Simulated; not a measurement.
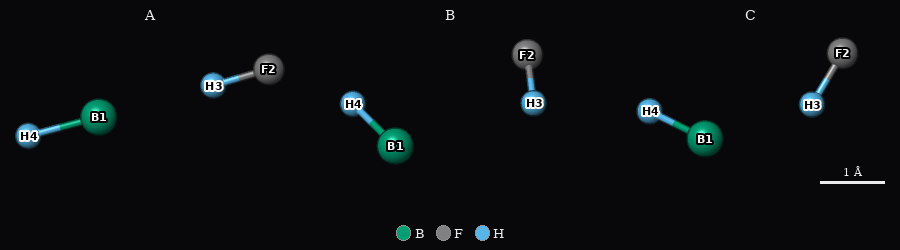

3 geometries from one relaxation of BH2F, in shuffled order. The picture is a ball-and-stick view, seen at a tilt.

The run was meant to prepare an end point of a later path (reaction) calculation, from a guessed geometry; whether the relaxed structure still is that end point isn't judged here.

Level of theory: RKS B3LYP-D4/def2-mTZVP. (no spin polarisation; force threshold 0.03 eV/Å; at most 50 steps)

Q: Order the frames from highest to lowest energy.

A: B, C, A. They are steps 0, 4, 10, at +5.48 kcal/mol, +2.95 kcal/mol relative to the last. The atom that moves furthest after the best rigid fit is F2 (0.85 Å). Largest moves by element: F 0.85 Å, H 0.64 Å, B 0.52 Å. Near-neighbour distances that change, for instance: F2–H3 0.933 → 0.959 Å. The energy falls by 5.48 kcal/mol in 9 accepted moves (10 points after the start). Largest force component: 0.36 eV/Å at the start, 0.0067 eV/Å at the end. The line search rejected the trial step at point 8 of the run, counted from 0. Cost: 7 s on 1 thread of Arm Neoverse V2, with other jobs on the host, peak memory 0.097 GiB.

Limits of the set-up: the start holds two separate molecules, 2.4 Å apart at their closest, whose relative position is a soft coordinate.
